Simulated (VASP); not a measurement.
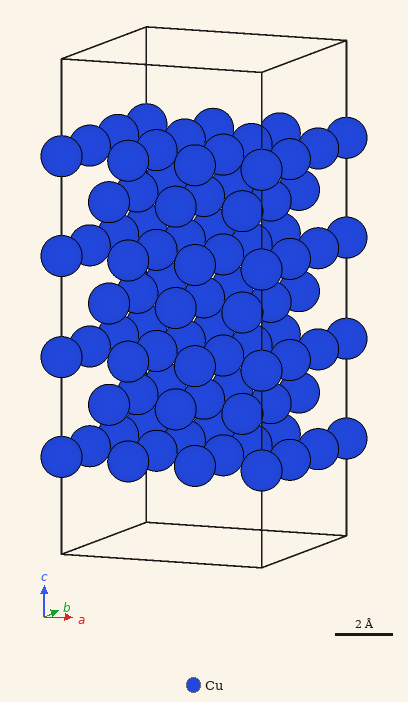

**Figure 1.** The structure (spheres-only view of the 3 × 3 repeat of the cell, with the vacuum cut short, seen slightly off an axis).

Run report: Cu, workfunction calculation (part 1 of 2)

Cu (slab, 7 atoms in the cell), computed with Kohn-Sham DFT of a periodic cell, PBE, VASP PAW PBE potentials, recommended, no spin polarisation (VASP 6.6.1).

## OSZICAR
```
N       E                     dE             d eps       ncg     rms          rms(c)
DAV:   1     0.695421977723E+03    0.69542E+03   -0.34129E+04  5060   0.236E+03
DAV:   2     0.540900280935E+02   -0.64133E+03   -0.62514E+03  5060   0.457E+02
DAV:   3    -0.276110623857E+02   -0.81701E+02   -0.76228E+02  5288   0.214E+02
DAV:   4    -0.305863030868E+02   -0.29752E+01   -0.29483E+01  5608   0.547E+01
DAV:   5    -0.306639632913E+02   -0.77660E-01   -0.77612E-01  5890   0.698E+00    0.194E+01
DAV:   6    -0.274264357657E+02    0.32375E+01   -0.68609E+01  5516   0.130E+02    0.102E+01
DAV:   7    -0.249107041719E+02    0.25157E+01   -0.12181E+01  5934   0.765E+01    0.284E+00
DAV:   8    -0.249324351326E+02   -0.21731E-01   -0.26369E+00  6216   0.463E+01    0.108E+00
DAV:   9    -0.249477205942E+02   -0.15285E-01   -0.63403E-01  6374   0.136E+01    0.167E+00
DAV:  10    -0.249315286731E+02    0.16192E-01   -0.14134E-01  5548   0.114E+01    0.121E+00
DAV:  11    -0.249084692752E+02    0.23059E-01   -0.16168E-01  5998   0.813E+00    0.323E-01
DAV:  12    -0.249078191232E+02    0.65015E-03   -0.26438E-02  5820   0.256E+00    0.870E-02
DAV:  13    -0.249077371304E+02    0.81993E-04   -0.20057E-03  5596   0.110E+00    0.124E-01
DAV:  14    -0.249075333583E+02    0.20377E-03   -0.75899E-04  5768   0.772E-01    0.105E-01
DAV:  15    -0.249074156648E+02    0.11769E-03   -0.39190E-03  5984   0.911E-01    0.111E-01
DAV:  16    -0.249071927206E+02    0.22294E-03   -0.16464E-03  5500   0.688E-01    0.293E-02
DAV:  17    -0.249072062159E+02   -0.13495E-04   -0.15156E-04  6402   0.252E-01    0.147E-02
DAV:  18    -0.249072314754E+02   -0.25260E-04   -0.39018E-05  6276   0.147E-01    0.516E-03
DAV:  19    -0.249072526985E+02   -0.21223E-04   -0.15322E-05  5676   0.795E-02    0.484E-03
DAV:  20    -0.249072839164E+02   -0.31218E-04   -0.90890E-06  5206   0.355E-02    0.354E-03
DAV:  21    -0.249072997729E+02   -0.15857E-04   -0.21891E-06  3556   0.325E-02    0.119E-03
DAV:  22    -0.249073145088E+02   -0.14736E-04   -0.16610E-06  3324   0.220E-02    0.233E-03
DAV:  23    -0.249073237969E+02   -0.92881E-05   -0.15799E-06  3288   0.225E-02    0.135E-03
DAV:  24    -0.249073245314E+02   -0.73445E-06   -0.13266E-07  2980   0.730E-03
   1 F= -.24907325E+02 E0= -.24905750E+02  d E =-.472488E-02
```

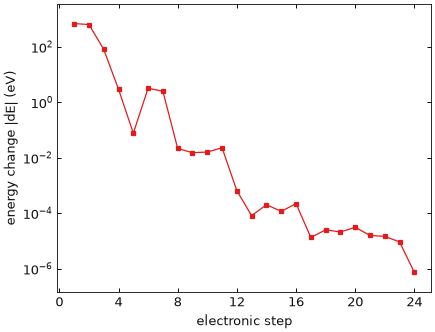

**Figure 2.** Convergence of the self-consistent field: energy change |dE| against the electronic step. It takes 24 electronic steps. The density is held fixed in the first few steps, and dE rises again when its update begins.

## Parts of OUTCAR
```
EDIFF = 1E-6
   ENCUT = 520
   GGA = PE
   ISIF = 2
   ISMEAR = 1
   LASPH = True
   LREAL = False
   NELM = 80
   PREC = Accurate

 ion  position               nearest neighbor table
   1  0.000  0.000  0.291-   2 2.53   2 2.53   2 2.53   2 2.53
   2  0.500  0.500  0.359-   1 2.53   1 2.53   1 2.53   1 2.53   3 2.58   3 2.58   3 2.58   3 2.58

   3  0.000  0.000  0.430-   4 2.57   4 2.57   4 2.57   4 2.57   2 2.58   2 2.58   2 2.58   2 2.58

   4  0.500  0.500  0.500-   3 2.57   5 2.57   3 2.57   5 2.57   3 2.57   5 2.57   3 2.57   5 2.57

   5  0.000  0.000  0.570-   4 2.57   4 2.57   4 2.57   4 2.57   6 2.58   6 2.58   6 2.58   6 2.58

   6  0.500  0.500  0.641-   7 2.53   7 2.53   7 2.53   7 2.53   5 2.58   5 2.58   5 2.58   5 2.58

   7  0.000  0.000  0.709-   6 2.53   6 2.53   6 2.53   6 2.53

  LATTYP: Found a simple tetragonal cell.
 ALAT       =     2.5703331496
 C/A-ratio  =    10.0784600642

  Lattice vectors:

 A1 = (   2.5703331496,   0.0000000000,   0.0000000000)
 A2 = (   0.0000000000,   2.5703331496,   0.0000000000)
 A3 = (   0.0000000000,   0.0000000000,  25.9050000000)

Analysis of symmetry for initial positions (statically):
=====================================================================
 Subroutine PRICEL returns:
 Original cell was already a primitive cell.

 Routine SETGRP: Setting up the symmetry group for a
 simple tetragonal supercell.

 Subroutine GETGRP returns: Found 16 space group operations
 (whereof 16 operations were pure point group operations)
 out of a pool of 16 trial point group operations.

The static configuration has the point symmetry D_4h.

Analysis of symmetry for dynamics (positions and initial velocities):
=====================================================================
 Subroutine PRICEL returns:
 Original cell was already a primitive cell.

 Routine SETGRP: Setting up the symmetry group for a
 simple tetragonal supercell.

 Subroutine GETGRP returns: Found 16 space group operations
 (whereof 16 operations were pure point group operations)
 out of a pool of 16 trial point group operations.

The dynamic configuration has the point symmetry D_4h.

 Subroutine INISYM returns: Found 16 space group operations
 (whereof 16 operations are pure point group operations),
 and found     1 'primitive' translations

----------------------------------------------------------------------------------------

                                     Primitive cell

  volume of cell :     171.1443

  direct lattice vectors                    reciprocal lattice vectors
     2.570333150  0.000000000  0.000000000     0.389054625  0.000000000  0.000000000
     0.000000000  2.570333150  0.000000000     0.000000000  0.389054625  0.000000000
     0.000000000  0.000000000 25.905000000     0.000000000  0.000000000  0.038602586

  length of vectors
     2.570333150  2.570333150 25.905000000     0.389054625  0.389054625  0.038602586

  position of ions in fractional coordinates (direct lattice)
     0.000000000  0.000000000  0.291390073
     0.500000000  0.500000000  0.359398932
     0.000000000  0.000000000  0.429824176
     0.500000000  0.500000000  0.500000000
     0.000000000  0.000000000  0.570175824
     0.500000000  0.500000000  0.640601068
     0.000000000  0.000000000  0.708609927

  ion indices of the primitive-cell ions
   primitive index   ion index
                 1           1
                 2           2
                 3           3
                 4           4
                 5           5
                 6           6
                 7           7

----------------------------------------------------------------------------------------

 KPOINTS: k-points

Automatic generation of k-mesh.
 Grid dimensions read from file:
 generate k-points for:   18   18    1

 Generating k-lattice:

  Cartesian coordinates                     Fractional coordinates (reciprocal lattice)
     0.021614146  0.000000000  0.000000000     0.055555556  0.000000000  0.000000000
     0.000000000  0.021614146  0.000000000     0.000000000  0.055555556  0.000000000
     0.000000000  0.000000000  0.038602586     0.000000000  0.000000000  1.000000000

  Length of vectors
     0.021614146  0.021614146  0.038602586

  Shift w.r.t. Gamma in fractional coordinates (k-lattice)
     0.000000000  0.000000000  0.000000000

 Subroutine IBZKPT returns following result:
 ===========================================

 Found     55 irreducible k-points:

 Following reciprocal coordinates:
            Coordinates               Weight
  0.000000  0.000000  0.000000      1.000000
  0.055556  0.000000  0.000000      4.000000
  0.111111  0.000000  0.000000      4.000000
  0.166667  0.000000  0.000000      4.000000
  0.222222  0.000000  0.000000      4.000000
  0.277778  0.000000  0.000000      4.000000
  0.333333  0.000000  0.000000      4.000000
  0.388889  0.000000  0.000000      4.000000
  0.444444  0.000000  0.000000      4.000000
  0.500000  0.000000  0.000000      2.000000
  0.055556  0.055556  0.000000      4.000000
  0.111111  0.055556  0.000000      8.000000
  0.166667  0.055556  0.000000      8.000000
  0.222222  0.055556  0.000000      8.000000
  0.277778  0.055556  0.000000      8.000000
  0.333333  0.055556  0.000000      8.000000
  0.388889  0.055556  0.000000      8.000000
  0.444444  0.055556  0.000000      8.000000
  0.500000  0.055556  0.000000      4.000000
  0.111111  0.111111  0.000000      4.000000
  0.166667  0.111111  0.000000      8.000000
  0.222222  0.111111  0.000000      8.000000
  0.277778  0.111111  0.000000      8.000000
  0.333333  0.111111  0.000000      8.000000
 [... further k-points ...]
   k-points           NKPTS =     55   k-points in BZ     NKDIM =     55   number of bands    NBANDS=     46
   number of dos      NEDOS =    301   number of ions     NIONS =      7
   total plane-waves  NPLWV =  78400
   dimension x,y,z NGX =    20 NGY =   20 NGZ =  196
   dimension x,y,z NGXF=    40 NGYF=   40 NGZF=  392
   ions per type =               7
   NGX,Y,Z   is equivalent  to a cutoff of  12.94, 12.94, 12.58 a.u.
   NGXF,Y,Z  is equivalent  to a cutoff of  25.87, 25.87, 25.16 a.u.
 SYSTEM =  unknown system
   PREC   = accura    normal or accurate (medium, high low for compatibility)
   ISTART =      0    job   : 0-new  1-cont  2-samecut
   ICHARG =      2    charge: 1-file 2-atom 10-const
   ISPIN  =      1    spin polarized calculation?
   LNONCOLLINEAR =      F non collinear calculations
   LSORBIT =      F    spin-orbit coupling
   LASPH  =      T    aspherical Exc in radial PAW
   ENCUT  =  520.0 eV  38.22 Ry    6.18 a.u.   4.78  4.78 48.17*2*pi/ulx,y,z
   NELM   =     80;   NELMIN=  2; NELMDL= -5     # of ELM steps
   EDIFF  = 0.1E-05   stopping-criterion for ELM
   LREAL  =      F    real-space projection
   EDIFFG = 0.1E-04   stopping-criterion for IOM
   NSW    =      0    number of steps for IOM
   IBRION =     -1    ionic relax: 0-MD 1-quasi-New 2-CG
   NFREE  =      0    steps in history (QN), initial steepest desc. (CG)
   ISIF   =      2    stress and relaxation
   ISYM   =      2    0-nonsym 1-usesym 2-fastsym
   POTIM  = 0.5000    time-step for ionic-motion
   TEBEG  =    0.0;   TEEND  =   0.0 temperature during run
   PSTRESS=    0.0 pullay stress
   NELECT =      77.0000    total number of electrons
   NUPDOWN=      -1.0000    fix difference up-down
   EMIN   =  10.00;   EMAX   =-10.00  energy-range for DOS
   EFERMI =   0.00;   METHOD = LEGACY
   ISMEAR =     1;   SIGMA  =   0.20  broadening in eV -4-tet -1-fermi 0-gaus
   EFERMI_NEDOS =   21; number of points for ismear=-14 and -15
   IALGO  =     38    algorithm
   IMIX   =      4    mixing-type and parameters
     AMIX     =   0.40;   BMIX     =  1.00
     AMIX_MAG =   1.60;   BMIX_MAG =  1.00
  volume/ion in A,a.u.               =      24.45       164.99
  Fermi-wavevector in a.u.,A,eV,Ry     =   1.254443  2.370554 21.410498  1.573627
  Thomas-Fermi vector in A             =   2.388248
   LORBIT       =      0    0 simple, 1 ext, 2 COOP (PROOUT), +10 PAW based schemes
   GGA     = PE    functional components
   LHFCALC =     F    Hartree Fock is set to
   AEXX    =    0.0000 exact exchange contribution
   IVDW    =     0    specifies the selected vdW correction
   LEPSILON=     F    determine dielectric tensor
   LRPA    =     F    only Hartree local field effects (RPA)
 non-spin polarized calculation
 Methfessel and Paxton  Order N= 1 SIGMA  =   0.20
  energy-cutoff  :      520.00
  volume of cell :      171.14
 maximum number of plane-waves:      4640
 NGX is ok and might be reduce to    20
   NGX =  9   NGY =  9   NGZ = 97

 number of electron      76.9999889 magnetization

 Free energy of the ion-electron system (eV)
  ---------------------------------------------------
  ext. energy  EPLUGINS =         0.00000000
  ---------------------------------------------------
  free energy    TOTEN  =       -24.90732453 eV

  energy without entropy =      -24.90259965  energy(sigma->0) =      -24.90574957

 E-fermi :   1.3779     XC(G=0):  -6.9210     alpha+bet : -6.4846

 val. band max:        1.3699975832   @ k =   0.5000   0.1667   0.0000
 cond. band min:       1.3855752468   @ k =   0.3333   0.2222   0.0000
 fundamental gap:      0.0155776636
 Fermi energy:         1.3778532205

 k-point     1 :       0.0000    0.0000    0.0000
  band No.  band energies     occupation
      1      -7.6488      2.00000
      2      -7.0500      2.00000
      3      -6.0629      2.00000
      4      -4.8077      2.00000
      5      -3.7467      2.00000
      6      -3.3479      2.00000
      7      -3.3428      2.00000
      8      -2.9082      2.00000
      9      -2.7539      2.00000
     10      -2.4981      2.00000
     11      -2.1623      2.00000
     12      -1.8563      2.00000
     13      -1.6425      2.00000
     14      -1.5848      2.00000
     15      -1.5514      2.00000
     16      -1.5514      2.00000
     17      -1.3954      2.00000
     18      -1.3954      2.00000
     19      -1.1574      2.00000
     20      -1.1353      2.00000
     21      -1.1353      2.00000
     22      -1.0447      2.00000
     23      -0.8695      2.00000
     24      -0.8124      2.00000
     25      -0.7866      2.00000
     26      -0.7866      2.00000
     27      -0.7800      2.00000
     28      -0.7195      2.00000
     29      -0.7133      2.00000
     30      -0.6027      2.00000
     31      -0.4490      2.00000
     32      -0.4388      2.00000
     33      -0.4388      2.00000
     34      -0.3227      2.00000
     35      -0.1797      2.00000
     36      -0.1797      2.00000
     37      -0.1110      2.00000
     38      -0.1096      2.00000
     39      -0.0972      2.00000
     40      -0.0972      2.00000
     41       0.3233      2.00000
     42       1.8381     -0.00538
     43       2.7225     -0.00000
     44       5.5998      0.00000
     45       5.9894      0.00000
     46       6.9015      0.00000
```

Cost: the VASP run behind this took 1.8 min of wall time on 8 MPI ranks of Intel Xeon Platinum 8488C (Sapphire Rapids). Launch command: `mpirun -np 8 vasp_std > vasp.out`. The host was shared with other jobs, which can slow a run.
